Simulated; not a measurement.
# C3H6O (cyclopropanol): HF/STO-3G

What is the energy change on altering one bond length of C3H6O (cyclopropanol) at HF/STO-3G? 

The results are computed with an electronic-structure code.

45 further runs of the same task are left out: 45 set aside as unsound or not needed. Runs told in other sessions of the task aren't counted.

## 1. The structure to begin with

The species is C3H6O (10 atoms), meant as a singlet with charge 0. As SMILES, `OC1CC1`. Geometry: relaxed at PBE0-D4/def2-TZVP. This is one conformer, not always the lowest.

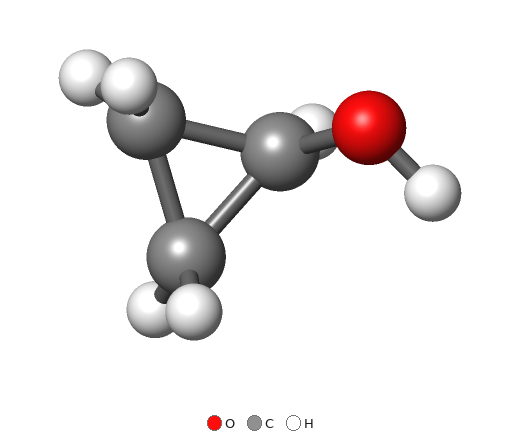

The structure, seen from a chosen angle (oxygen red, carbon grey, hydrogen white).

## 2. A single-point energy at HF/STO-3G

run.yaml reads:

```yaml
crystal:
  periodic: [false, false, false]
  atoms:
    - {symbol: O, position_ang: [-0.629730, 1.024550, -1.228680]}
    - {symbol: C, position_ang: [-0.551460, 0.357980, -0.008220]}
    - {symbol: C, position_ang: [0.184610, -0.941840, 0.071850]}
    - {symbol: C, position_ang: [0.787530, 0.320620, 0.629880]}
    - {symbol: H, position_ang: [-1.263000, 0.560590, -1.782990]}
    - {symbol: H, position_ang: [-1.414620, 0.488780, 0.641340]}
    - {symbol: H, position_ang: [-0.170770, -1.699780, 0.759090]}
    - {symbol: H, position_ang: [0.608360, -1.318730, -0.850920]}
    - {symbol: H, position_ang: [0.854450, 0.438620, 1.703810]}
    - {symbol: H, position_ang: [1.594630, 0.769200, 0.064850]}
basis:
  gaussian:
    orbitals: STO-3G
output: {orbitals: {seedname: orbitals}}
hamiltonian:
  xc: hf
accuracy: high
```

On the command line:

```sh
$ dft run run.yaml --threads 1 --pin off --max-ram 3480MiB --events-out events.jsonl --progress --plain --runs-dir runs
```

Log:

```text
Warning: RAYON_NUM_THREADS=1 ignored (pool sized by the plan → 1); use --threads N
Functional definition: HF
  name "HF"
  exchange = exact_x
  correlation = 0
539 factors; integrals over basis functions are off by at most 3.1e-8 eV
mean field evaluation 1: about -5154.6671 eV, gradient 2.1e1 eV
mean field evaluation 2: about -5154.8823 eV, gradient 2.1e1 eV
mean field evaluation 4: about -5156.4057 eV, gradient 1.2e0 eV
mean field evaluation 8: about -5156.4113 eV, gradient 2.6e-6 eV
mean field -5156.41125211 eV, -189.4946183740 hartree, gradient 1.2e-8 eV, S^2 0.000000; 0 other end points of the search recorded, 0 dependent functions left out
reference -5156.41125211 eV, -189.4946183740 hartree; 16, 16 occupied and 10, 10 virtual orbitals, 539 factors
Total energy: -5156.41125211 eV, -189.4946183740 hartree
```

It took 0.18 s on 1 thread of Arm Neoverse V2, shared host.

## 3. The distorted shape, same level

run.yaml reads:

```yaml
crystal:
  periodic: [false, false, false]
  atoms:
    - {symbol: O, position_ang: [-0.500239, 1.004927, -1.326127]}
    - {symbol: C, position_ang: [-0.421969, 0.338357, -0.105667]}
    - {symbol: C, position_ang: [0.314101, -0.961463, -0.025597]}
    - {symbol: C, position_ang: [0.917021, 0.300997, 0.532433]}
    - {symbol: H, position_ang: [-1.133509, 0.540967, -1.880437]}
    - {symbol: H, position_ang: [-1.414620, 0.488780, 0.641340]}
    - {symbol: H, position_ang: [-0.041279, -1.719403, 0.661643]}
    - {symbol: H, position_ang: [0.737851, -1.338353, -0.948367]}
    - {symbol: H, position_ang: [0.983941, 0.418997, 1.606363]}
    - {symbol: H, position_ang: [1.724121, 0.749577, -0.032597]}
basis:
  gaussian: {orbitals: STO-3G}
hamiltonian: {xc: hf}
accuracy: high
output: {orbitals: {seedname: orbitals}}
```

On the command line:

```sh
$ dft run run.yaml --threads 1 --pin off --max-ram 3480MiB --events-out events.jsonl --progress --plain --runs-dir runs
```

Log:

```text
Warning: RAYON_NUM_THREADS=1 ignored (pool sized by the plan → 1); use --threads N
[... 4 set-up lines as earlier in the session ...]
539 factors; integrals over basis functions are off by at most 4.2e-8 eV
mean field evaluation 1: about -5154.2016 eV, gradient 2.1e1 eV
mean field evaluation 2: about -5154.4124 eV, gradient 2.1e1 eV
mean field evaluation 4: about -5155.9517 eV, gradient 1.3e0 eV
mean field evaluation 8: about -5155.9586 eV, gradient 9.0e-6 eV
mean field -5155.95855973 eV, -189.4779822359 hartree, gradient 9.4e-9 eV, S^2 0.000000; 0 other end points of the search recorded, 0 dependent functions left out
reference -5155.95855973 eV, -189.4779822359 hartree; 16, 16 occupied and 10, 10 virtual orbitals, 539 factors
Total energy: -5155.95855973 eV, -189.4779822359 hartree
```

Run time: 0.18 s. Hardware: 1 thread of Arm Neoverse V2, shared host.

## 4. Summary of results

At HF/STO-3G:

| quantity | value |
| --- | --- |
| first shape: total energy | -189.49462 Eh |
| first shape: HOMO energy | -9.14 eV |
| first shape: LUMO energy | 13.33 eV |
| first shape: HOMO–LUMO gap | 22.47 eV |
| distorted shape: total energy | -189.47798 Eh |
| distorted shape: HOMO energy | -9.06 eV |
| distorted shape: LUMO energy | 13.35 eV |
| distorted shape: HOMO–LUMO gap | 22.41 eV |
| energy change with the C2–H6 bond stretched from 1.088 to 1.251 Å | 0.453 eV |

With the C2–H6 bond stretched from 1.088 to 1.251 Å the energy rises by 0.45 eV (43.7 kJ/mol). The first shape isn't relaxed at this level, so the change isn't measured from a minimum. The minimal basis adds a large error of its own.
